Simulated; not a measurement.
# Ca on W(100): the work function

The potential energy of an electron, averaged over planes parallel to the surface, for a clean slab of W(100) and one with Ca on its upper face (PBE). Zero is each slab's Fermi level.

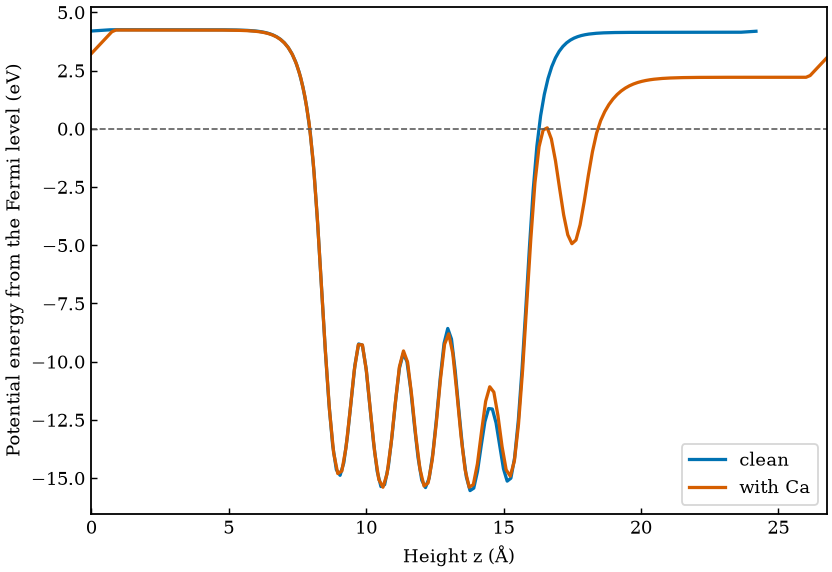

There is one Ca atom to 20.0 Å² of surface. Ca lowers the work function of the covered face from 4.14 to 2.21 eV; the bare lower face of the same slab stays at 4.24 eV. A drop means that the layer carries a dipole with its positive end outwards, of 0.21 e Å for each adsorbate. The slopes at the cell's edges are the counter-step of the dipole correction.

Unless a measurement is named, the values are calculated.

Wall times of the underlying runs (PBE, cutoff 420 eV), all on 4 threads of Arm Neoverse V1, shared host:

| run | formula | atoms | k-mesh | wall time |
| --- | --- | --- | --- | --- |
| relaxation of atoms | W | 5 | 12×12×1 | 30 s |
| relaxation of atoms and DOS | CaW10 | 22 | 6×6×1 | 6.3 min |
